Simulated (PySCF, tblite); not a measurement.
# C₃H₃ClO₂: protonation, NMR shifts, electronic excitations, part 2 of 4

tblite 0.8.0 and PySCF 2.14.0. Atoms count from 0. Earlier steps stand in the parts before.

## Step 9: Harmonic vibrations with GFN2-xTB

Job settings and geometry (Å):

```
{"job": {"kind": "ir", "xc": "GFN2-xTB", "basis": "xTB"}, "charge": 1, "multiplicity": 1}
C     -0.648745    -0.006416    -0.245501
C     -0.327991     1.323965    -0.636749
Cl    -0.623001     2.627859     0.295967
C      0.649707    -0.579471     0.575377
O      0.828674    -0.240058     1.686624
O      1.291002    -1.376140    -0.207584
H     -0.755204    -0.691574    -1.087230
H     -1.459279    -0.080782     0.481552
H      2.066560    -1.814694     0.194841
H      0.206533     1.489610    -1.573268
```

Standard output:

```text
mode    cm-1     km/mol
  1     -35.3      1.74
  2      66.3      0.31
  3     231.6      3.11
  4     337.2      1.85
  5     426.8      0.88
  6     543.9     82.31
  7     584.6     87.11
  8     654.7    407.10
  9     673.7    158.95
 10     809.9     11.42
 11     827.4      9.89
 12     976.4      3.34
 13    1080.7    107.16
 14    1128.5    396.68
 15    1142.5    240.12
 16    1183.6     94.04
 17    1216.4    106.75
 18    1288.3      6.08
 19    1408.0     72.31
 20    1925.9    456.88
 21    2958.8     27.45
 22    2982.1     52.57
 23    3010.5     22.15
 24    3322.5    198.15
ZPE 172.355  H(298)-E 192.165  G(298)-E 90.818 kJ/mol  S 339.92 J/(mol K)
```

The strongest bands and the atoms that carry them (share of the mass-weighted mode):

| cm⁻¹ | km/mol | atoms |
| --- | --- | --- |
| 655 | 407.1 | C3 35 %, C0 32 %, H8 11 % |
| 674 | 158.9 | C3 48 %, H8 27 %, O5 13 % |
| 1081 | 107.2 | H7 34 %, H6 23 %, H9 20 % |
| 1128 | 396.7 | H6 28 %, O5 24 %, H8 20 %, O4 13 % |
| 1142 | 240.1 | H8 44 %, H6 17 %, H7 13 %, C0 11 % |
| 1216 | 106.8 | H9 52 %, C3 13 % |
| 1926 | 456.9 | C3 64 %, O4 34 % |
| 3322 | 198.2 | H8 94 % |

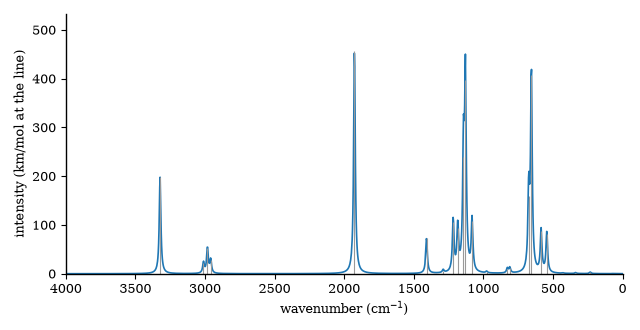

The infrared spectrum from these modes, unscaled. Lines are broadened to a width of 14 cm⁻¹ (Lorentzian).

## Step 10: Single point (C3H4ClO2+, O=C(O)CC=[Cl+], multiplicity 1): PBE0-D3(BJ)/def2-TZVP

Geometry: GFN2-xTB.

Settings changed since step 9:

```diff
@@ -1,2 +1,2 @@
-{"job": {"kind": "ir", "xc": "GFN2-xTB", "basis": "xTB"}, "charge": 1, "multiplicity": 1}
+{"job": {"kind": "sp", "xc": "PBE0", "basis": "def2-TZVP", "d3": "d3bj", "grid": 2}, "charge": 1, "multiplicity": 1}
 C     -0.648745    -0.006416    -0.245501
```

Standard output:

```text
coarse grid: 9536 points
cycle   1  E = -726.5375335533  dE =  1.471e+00  |g| = 9.784e-01  |ddm| = 2.563e+00
cycle   2  E = -724.7287653883  dE =  1.809e+00  |g| = 2.700e+00  |ddm| = 1.997e+00
cycle   3  E = -726.6467922488  dE = -1.918e+00  |g| = 6.024e-01  |ddm| = 1.811e+00
cycle   4  E = -726.7261208542  dE = -7.933e-02  |g| = 1.380e-01  |ddm| = 3.979e-01
cycle   5  E = -726.7288771483  dE = -2.756e-03  |g| = 8.944e-02  |ddm| = 1.579e-01
cycle   6  E = -726.7304362096  dE = -1.559e-03  |g| = 2.411e-02  |ddm| = 6.635e-02
cycle   7  E = -726.7305508940  dE = -1.147e-04  |g| = 8.305e-03  |ddm| = 1.829e-02
cycle   8  E = -726.7305656030  dE = -1.471e-05  |g| = 2.399e-03  |ddm| = 6.133e-03
cycle   9  E = -726.7305668530  dE = -1.250e-06  |g| = 7.492e-04  |ddm| = 2.315e-03
final grid: 89280 points
cycle  10  E = -726.7246693235  dE = -3.553e-05  |g| = 1.080e-02  |ddm| = 4.281e-02
cycle  11  E = -726.7246004240  dE =  6.890e-05  |g| = 2.141e-02  |ddm| = 1.622e-02
cycle  12  E = -726.7246899462  dE = -8.952e-05  |g| = 2.922e-03  |ddm| = 1.213e-02
cycle  13  E = -726.7246914639  dE = -1.518e-06  |g| = 6.880e-04  |ddm| = 1.905e-03
cycle  14  E = -726.7246915406  dE = -7.678e-08  |g| = 1.411e-04  |ddm| = 4.162e-04
cycle  15  E = -726.7246915440  dE = -3.315e-09  |g| = 6.825e-05  |ddm| = 1.406e-04
converged SCF energy = -726.7246915440
```

It took 17 s on 1 thread of Intel Xeon Platinum 8259CL at 2.50GHz, shared host.

## Step 11: Optimising the geometry with GFN2-xTB

This step treats C₃H₄ClO₂+, `CC(=[Cl+])C(=O)O`.

Job settings and geometry (Å):

```
{"job": {"kind": "relax", "xc": "GFN2-xTB", "basis": "xTB"}, "charge": 1, "multiplicity": 1}
C     -1.309600    -0.050200    -0.614800
C     -0.416000     0.603800     0.079400
Cl    -0.642100     2.160300     0.752600
C      0.935600     0.049400     0.400200
O      1.778200     0.591100     1.076000
O      1.099600    -1.189800    -0.105800
H     -1.122000    -1.021600    -1.005600
H     -2.273100     0.405100    -0.813000
H      2.003800    -1.524300     0.130300
H     -1.762700    -0.388800     0.303500
```

Standard output:

```text
step      E/eV     max force
  0    -560.30715    6.501
  1    -560.76767    3.162
  2    -560.98468    1.796
  3    -561.16507    1.590
  4    -561.25653    1.153
  5    -561.34949    0.591
  6    -561.37774    0.513
  7    -561.39873    0.447
  8    -561.41485    0.359
  9    -561.43023    0.326
 10    -561.44341    0.352
 11    -561.45390    0.329
 12    -561.46184    0.223
 13    -561.46713    0.178
 14    -561.46980    0.133
 15    -561.47127    0.116
 16    -561.47238    0.104
 17    -561.47323    0.085
 18    -561.47384    0.080
 19    -561.47432    0.064
 20    -561.47479    0.068
 21    -561.47520    0.065
 22    -561.47549    0.045
 23    -561.47570    0.038
 24    -561.47590    0.042
 25    -561.47612    0.052
 26    -561.47638    0.070
 27    -561.47667    0.079
 28    -561.47697    0.080
 29    -561.47736    0.073
 30    -561.47798    0.099
 31    -561.47901    0.144
 32    -561.48059    0.168
 33    -561.48253    0.140
 34    -561.48431    0.109
 35    -561.48552    0.116
 36    -561.48649    0.138
 37    -561.48760    0.155
 38    -561.48903    0.107
 39    -561.49053    0.059
 40    -561.49070    0.039
 41    -561.49084    0.037
 42    -561.49094    0.034
 43    -561.49123    0.057
 44    -561.49159    0.061
 45    -561.49191    0.047
 46    -561.49208    0.040
 47    -561.49219    0.040
 48    -561.49234    0.038
 49    -561.49260    0.039
 50    -561.49276    0.026
 51    -561.49284    0.014
 52    -561.49286    0.011
 53    -561.49287    0.012
 54    -561.49289    0.014
 55    -561.49292    0.013
 56    -561.49295    0.015
 57    -561.49297    0.018
 58    -561.49300    0.016
 59    -561.49304    0.016
 60    -561.49312    0.024
 61    -561.49330    0.028
 62    -561.49356    0.040
 63    -561.49378    0.050
 64    -561.49393    0.040
 65    -561.49408    0.042
 66    -561.49432    0.043
 67    -561.49462    0.068
 68    -561.49486    0.080
 69    -561.49469    0.198
 70    -561.49517    0.017
 71    -561.49521    0.028
 72    -561.49526    0.038
 73    -561.49529    0.031
 74    -561.49532    0.020
 75    -561.49533    0.012
 76    -561.49533    0.007
```

Relaxation path: (not every step is listed)

| step | energy from step 0 (eV) | largest force (eV/Å) |
| --- | --- | --- |
| 0 | 0.0000 | 6.5014 |
| 1 | -0.4605 | 3.1621 |
| 2 | -0.6775 | 1.7961 |
| 3 | -0.8579 | 1.5898 |
| 4 | -0.9494 | 1.1533 |
| 5 | -1.0423 | 0.5912 |
| 6 | -1.0706 | 0.5125 |
| 7 | -1.0916 | 0.4465 |
| 8 | -1.1077 | 0.3587 |
| 14 | -1.1626 | 0.1333 |
| 20 | -1.1676 | 0.0683 |
| 26 | -1.1692 | 0.0702 |
| 32 | -1.1734 | 0.1678 |
| 38 | -1.1819 | 0.1075 |
| 44 | -1.1844 | 0.0610 |
| 50 | -1.1856 | 0.0257 |
| 56 | -1.1858 | 0.0148 |
| 62 | -1.1864 | 0.0398 |
| 68 | -1.1877 | 0.0799 |
| 71 | -1.1881 | 0.0282 |
| 72 | -1.1881 | 0.0380 |
| 73 | -1.1881 | 0.0308 |
| 74 | -1.1882 | 0.0197 |
| 75 | -1.1882 | 0.0124 |
| 76 | -1.1882 | 0.0066 |

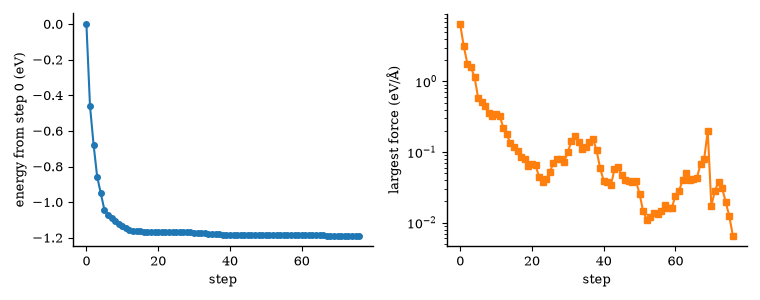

Energy and largest force along the relaxation.

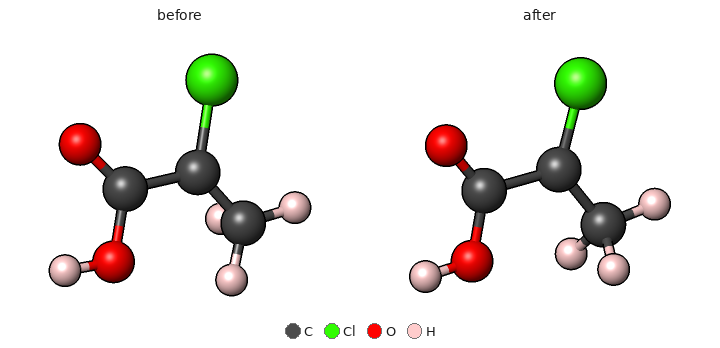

Before and after, at one scale.

Close pairs (by a distance rule), those that changed most:

| bond | before (Å) | after (Å) | change (Å) |
| --- | --- | --- | --- |
| C0–C1 | 1.307 | 1.434 | +0.127 |
| C1–Cl2 | 1.711 | 1.621 | -0.090 |
| C1–C3 | 1.496 | 1.552 | +0.057 |
| C3–O5 | 1.349 | 1.311 | -0.038 |
| C0–H6 | 1.064 | 1.101 | +0.037 |
| C0–H9 | 1.079 | 1.101 | +0.022 |
| C3–O4 | 1.208 | 1.190 | -0.019 |
| O5–H8 | 0.993 | 0.976 | -0.017 |

The end geometry stands in the next job.

## Step 12: Infrared spectrum with GFN2-xTB

Job settings and geometry (Å):

```
{"job": {"kind": "ir", "xc": "GFN2-xTB", "basis": "xTB"}, "charge": 1, "multiplicity": 1}
C     -1.437526    -0.098224    -0.436701
C     -0.390778     0.694496     0.140253
Cl    -0.530076     2.266142     0.512982
C      0.988854     0.053245     0.449519
O      1.866903     0.693065     0.934027
O      0.997304    -1.211486     0.105751
H     -1.075971    -0.570021    -1.363344
H     -2.363096     0.445260    -0.612767
H      1.850765    -1.649382     0.285836
H     -1.614874    -0.987895     0.187186
```

Standard output:

```text
mode    cm-1     km/mol
  1      31.6      0.00
  2     132.5     23.19
  3     193.6      1.85
  4     312.8      5.02
  5     315.2     12.65
  6     424.3      6.17
  7     556.1     25.01
  8     626.8     59.53
  9     671.8     57.80
 10     704.4    175.99
 11     850.7     24.24
 12     859.9     14.46
 13    1111.6     68.81
 14    1138.2    204.78
 15    1197.4    108.71
 16    1244.9    302.30
 17    1270.8     71.22
 18    1284.7     43.04
 19    1402.9     89.77
 20    1802.9    304.45
 21    2861.0     87.76
 22    2923.8    132.39
 23    3053.1     18.06
 24    3362.8    167.04
ZPE 169.475  H(298)-E 189.934  G(298)-E 87.597 kJ/mol  S 343.24 J/(mol K)
```

The strongest bands and the atoms that carry them (share of the mass-weighted mode):

| cm⁻¹ | km/mol | atoms |
| --- | --- | --- |
| 704 | 176.0 | C3 45 %, H8 26 %, O5 11 % |
| 1138 | 204.8 | H8 42 %, O5 38 %, O4 13 % |
| 1197 | 108.7 | C3 38 %, H8 24 %, O5 14 % |
| 1245 | 302.3 | C1 27 %, C0 16 %, H9 15 %, H6 15 % |
| 1403 | 89.8 | H7 31 %, C0 25 %, H9 16 %, H6 16 % |
| 1803 | 304.4 | C3 62 %, O4 36 % |
| 2924 | 132.4 | H6 48 %, H9 47 % |
| 3363 | 167.0 | H8 94 % |

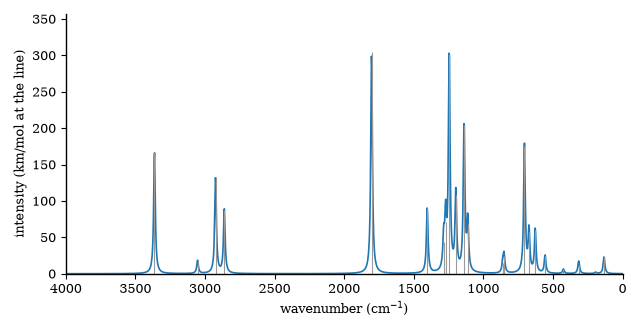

The infrared spectrum from these modes, unscaled. Lines are broadened to a width of 14 cm⁻¹ (Lorentzian).

## Step 13: Single point (C3H4ClO2+, CC(=[Cl+])C(=O)O, multiplicity 1): PBE0-D3(BJ)/def2-TZVP

Geometry: GFN2-xTB.

Settings changed since step 12:

```diff
@@ -1,2 +1,2 @@
-{"job": {"kind": "ir", "xc": "GFN2-xTB", "basis": "xTB"}, "charge": 1, "multiplicity": 1}
+{"job": {"kind": "sp", "xc": "PBE0", "basis": "def2-TZVP", "d3": "d3bj", "grid": 2}, "charge": 1, "multiplicity": 1}
 C     -1.437526    -0.098224    -0.436701
```

Standard output:

```text
coarse grid: 9536 points
cycle   1  E = -726.5104193683  dE =  1.509e+00  |g| = 1.039e+00  |ddm| = 2.614e+00
cycle   2  E = -724.2041586696  dE =  2.306e+00  |g| = 2.944e+00  |ddm| = 2.233e+00
cycle   3  E = -726.6367010144  dE = -2.433e+00  |g| = 6.503e-01  |ddm| = 2.010e+00
cycle   4  E = -726.7216406681  dE = -8.494e-02  |g| = 1.988e-01  |ddm| = 4.894e-01
cycle   5  E = -726.7266901609  dE = -5.049e-03  |g| = 1.360e-01  |ddm| = 2.018e-01
cycle   6  E = -726.7301611887  dE = -3.471e-03  |g| = 2.163e-02  |ddm| = 8.465e-02
cycle   7  E = -726.7302406016  dE = -7.941e-05  |g| = 8.446e-03  |ddm| = 1.827e-02
cycle   8  E = -726.7302540460  dE = -1.344e-05  |g| = 3.824e-03  |ddm| = 8.061e-03
cycle   9  E = -726.7302574027  dE = -3.357e-06  |g| = 6.773e-04  |ddm| = 4.028e-03
final grid: 89280 points
cycle  10  E = -726.7240128421  dE = -4.017e-05  |g| = 1.006e-02  |ddm| = 4.292e-02
cycle  11  E = -726.7239608588  dE =  5.198e-05  |g| = 1.918e-02  |ddm| = 1.558e-02
cycle  12  E = -726.7240300770  dE = -6.922e-05  |g| = 2.971e-03  |ddm| = 1.192e-02
cycle  13  E = -726.7240316522  dE = -1.575e-06  |g| = 6.463e-04  |ddm| = 2.017e-03
cycle  14  E = -726.7240317148  dE = -6.267e-08  |g| = 1.733e-04  |ddm| = 4.208e-04
cycle  15  E = -726.7240317204  dE = -5.581e-09  |g| = 6.906e-05  |ddm| = 1.508e-04
converged SCF energy = -726.7240317204
```

Wall time 15 s (1 thread of Intel Xeon Platinum 8259CL at 2.50GHz, shared host).

## Step 14: Optimising the geometry with GFN2-xTB

This step treats C3H4ClO2+ (triplet).

Job settings and geometry (Å):

```
{"job": {"kind": "relax", "xc": "GFN2-xTB", "basis": "xTB"}, "charge": 1, "multiplicity": 3}
C     -1.421300    -0.104300    -0.442000
C     -0.401500     0.703200     0.117200
Cl    -0.512600     2.258500     0.516200
C      0.986400     0.067900     0.428900
O      1.863700     0.689200     0.945400
O      0.986300    -1.213200     0.097000
H     -1.075500    -0.564200    -1.374400
H     -2.351600     0.454300    -0.607700
H      1.859800    -1.656200     0.284600
H     -1.624200    -0.990600     0.192500
```

Standard output:

```text
step      E/eV     max force
  0    -559.38902    2.164
  1    -559.50922    0.907
  2    -559.53379    0.660
  3    -559.54628    0.363
  4    -559.55643    0.288
  5    -559.56100    0.195
  6    -559.56339    0.110
  7    -559.56474    0.089
  8    -559.56588    0.100
  9    -559.56714    0.101
 10    -559.56821    0.077
 11    -559.56892    0.073
 12    -559.56941    0.070
 13    -559.56989    0.080
 14    -559.57045    0.073
 15    -559.57097    0.087
 16    -559.57132    0.063
 17    -559.57151    0.038
 18    -559.57164    0.028
 19    -559.57173    0.029
 20    -559.57179    0.024
 21    -559.57182    0.017
 22    -559.57184    0.014
 23    -559.57186    0.014
 24    -559.57187    0.010
```

Step by step:

| step | energy from step 0 (eV) | largest force (eV/Å) |
| --- | --- | --- |
| 0 | 0.0000 | 2.1644 |
| 1 | -0.1202 | 0.9073 |
| 2 | -0.1448 | 0.6599 |
| 3 | -0.1573 | 0.3632 |
| 4 | -0.1674 | 0.2881 |
| 5 | -0.1720 | 0.1947 |
| 6 | -0.1744 | 0.1104 |
| 7 | -0.1757 | 0.0886 |
| 8 | -0.1769 | 0.1003 |
| 9 | -0.1781 | 0.1005 |
| 10 | -0.1792 | 0.0769 |
| 11 | -0.1799 | 0.0726 |
| 12 | -0.1804 | 0.0699 |
| 13 | -0.1809 | 0.0801 |
| 14 | -0.1814 | 0.0732 |
| 15 | -0.1820 | 0.0870 |
| 16 | -0.1823 | 0.0627 |
| 17 | -0.1825 | 0.0375 |
| 18 | -0.1826 | 0.0285 |
| 19 | -0.1827 | 0.0289 |
| 20 | -0.1828 | 0.0238 |
| 21 | -0.1828 | 0.0166 |
| 22 | -0.1828 | 0.0145 |
| 23 | -0.1828 | 0.0140 |
| 24 | -0.1829 | 0.0102 |

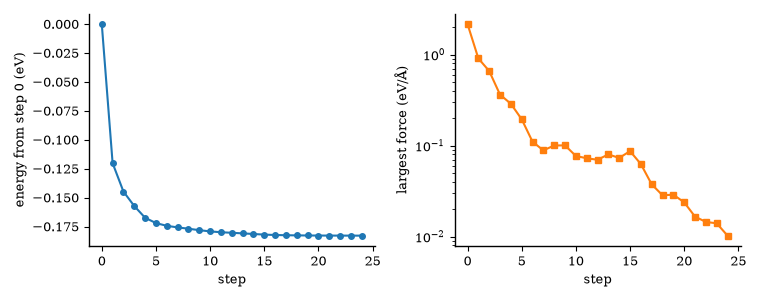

Energy and largest force along the relaxation.

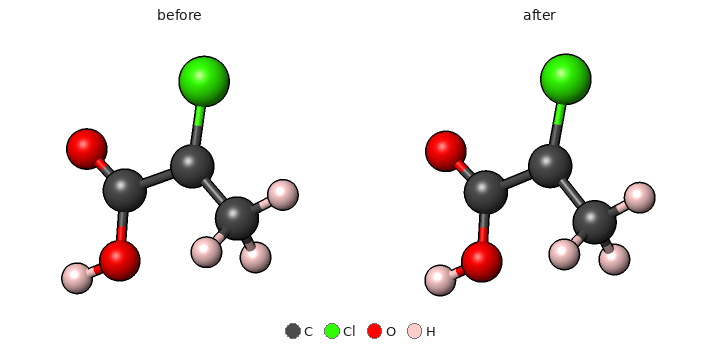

The geometry before (left) and after (right).

Close pairs (by a distance rule), those that changed most:

| bond | before (Å) | after (Å) | change (Å) |
| --- | --- | --- | --- |
| C0–C1 | 1.416 | 1.474 | +0.058 |
| C1–C3 | 1.558 | 1.503 | -0.055 |
| C1–Cl2 | 1.610 | 1.658 | +0.049 |
| O5–H8 | 0.997 | 0.977 | -0.020 |
| C3–O5 | 1.323 | 1.306 | -0.017 |
| C0–H9 | 1.109 | 1.095 | -0.014 |
| C3–O4 | 1.193 | 1.205 | +0.013 |
| C0–H7 | 1.098 | 1.091 | -0.006 |

The final coordinates are the input of the step that follows.

## Step 15: Infrared spectrum with GFN2-xTB

Job settings and geometry (Å):

```
{"job": {"kind": "ir", "xc": "GFN2-xTB", "basis": "xTB"}, "charge": 1, "multiplicity": 3}
C     -1.382743    -0.149714    -0.437990
C     -0.358007     0.727427     0.156242
Cl    -0.553027     2.333921     0.517227
C      0.959214     0.060858     0.438065
O      1.871008     0.677743     0.929252
O      0.936521    -1.196072     0.083662
H     -1.045797    -0.573874    -1.389879
H     -2.295914     0.424870    -0.601601
H      1.782333    -1.655399     0.253848
H     -1.604318    -1.005251     0.208859
```

Standard output:

```text
mode    cm-1     km/mol
  1      59.9      2.72
  2      83.1      0.01
  3     235.3      3.74
  4     289.0     10.10
  5     319.1      3.77
  6     403.4      2.09
  7     492.1     41.62
  8     545.6     92.76
  9     641.5    151.79
 10     656.1     44.78
 11     877.7     15.68
 12     959.6      9.92
 13    1038.7     18.11
 14    1117.2    161.67
 15    1136.2    152.26
 16    1199.9     48.97
 17    1280.1     41.67
 18    1333.6    109.82
 19    1367.6     46.43
 20    1675.6    228.46
 21    2933.0     29.88
 22    2963.4     83.60
 23    2988.6     93.90
 24    3334.9    266.78
ZPE 167.065  H(298)-E 187.868  G(298)-E 82.600 kJ/mol  S 353.07 J/(mol K)
```

Which atoms move in the most intense modes:

| cm⁻¹ | km/mol | atoms |
| --- | --- | --- |
| 546 | 92.8 | H8 75 %, C3 18 % |
| 642 | 151.8 | C3 60 %, H8 16 %, O5 12 % |
| 1117 | 161.7 | O5 40 %, O4 15 %, H8 14 %, C1 12 % |
| 1136 | 152.3 | C1 51 %, C0 24 %, H8 13 % |
| 1334 | 109.8 | H7 34 %, H9 26 %, H6 26 %, C0 12 % |
| 1676 | 228.5 | C3 63 %, O4 33 % |
| 2989 | 93.9 | H7 91 % |
| 3335 | 266.8 | H8 94 % |

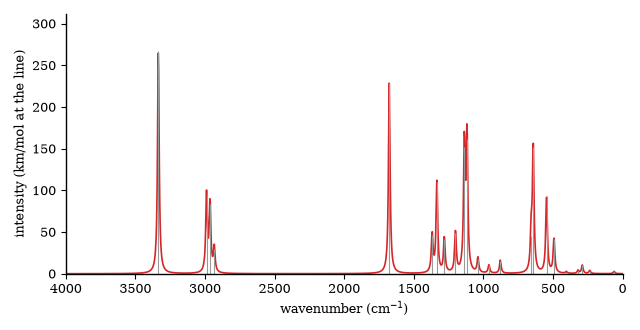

The infrared spectrum from these modes, unscaled. Lines are broadened to a width of 14 cm⁻¹ (Lorentzian).

## Step 16: Single point (C₃H₄ClO₂+ (triplet)): PBE0-D3(BJ)/def2-TZVP

Geometry: GFN2-xTB.

Settings changed since step 15:

```diff
@@ -1,2 +1,2 @@
-{"job": {"kind": "ir", "xc": "GFN2-xTB", "basis": "xTB"}, "charge": 1, "multiplicity": 3}
+{"job": {"kind": "sp", "xc": "PBE0", "basis": "def2-TZVP", "d3": "d3bj", "grid": 2}, "charge": 1, "multiplicity": 3}
 C     -1.382743    -0.149714    -0.437990
```

Standard output:

```text
coarse grid: 9536 points
cycle   1  E = -726.4263565366  dE =  1.530e+00  |g| = 6.960e-01  |ddm| = 1.890e+00
cycle   2  E = -725.3331697488  dE =  1.093e+00  |g| = 1.687e+00  |ddm| = 1.543e+00
cycle   3  E = -726.6124244042  dE = -1.279e+00  |g| = 2.789e-01  |ddm| = 1.265e+00
cycle   4  E = -726.6230618471  dE = -1.064e-02  |g| = 2.674e-01  |ddm| = 3.611e-01
cycle   5  E = -726.6488693099  dE = -2.581e-02  |g| = 1.072e-01  |ddm| = 1.406e-01
cycle   6  E = -726.6518441820  dE = -2.975e-03  |g| = 8.709e-02  |ddm| = 7.590e-02
cycle   7  E = -726.6555391184  dE = -3.695e-03  |g| = 4.107e-02  |ddm| = 8.208e-02
cycle   8  E = -726.6568320351  dE = -1.293e-03  |g| = 1.645e-02  |ddm| = 6.846e-02
cycle   9  E = -726.6572156108  dE = -3.836e-04  |g| = 5.694e-03  |ddm| = 4.703e-02
cycle  10  E = -726.6572771675  dE = -6.156e-05  |g| = 5.633e-03  |ddm| = 1.886e-02
cycle  11  E = -726.6573215421  dE = -4.437e-05  |g| = 1.423e-03  |ddm| = 2.020e-02
cycle  12  E = -726.6573247209  dE = -3.179e-06  |g| = 7.568e-04  |ddm| = 6.095e-03
final grid: 89280 points
cycle  13  E = -726.6510519282  dE = -4.726e-05  |g| = 5.443e-03  |ddm| = 3.055e-02
cycle  14  E = -726.6510283247  dE =  2.360e-05  |g| = 9.250e-03  |ddm| = 8.216e-03
cycle  15  E = -726.6510632918  dE = -3.497e-05  |g| = 1.290e-03  |ddm| = 5.588e-03
cycle  16  E = -726.6510639293  dE = -6.375e-07  |g| = 5.379e-04  |ddm| = 1.059e-03
cycle  17  E = -726.6510640495  dE = -1.202e-07  |g| = 1.775e-04  |ddm| = 4.018e-04
cycle  18  E = -726.6510640830  dE = -3.356e-08  |g| = 1.206e-04  |ddm| = 3.106e-04
cycle  19  E = -726.6510641026  dE = -1.952e-08  |g| = 6.301e-05  |ddm| = 2.707e-04
cycle  20  E = -726.6510641121  dE = -9.522e-09  |g| = 2.660e-05  |ddm| = 2.591e-04
converged SCF energy = -726.6510641121
```

Wall time 30 s (1 thread of Intel Xeon Platinum 8259CL at 2.50GHz, shared host).

[end of part 2 of 4]
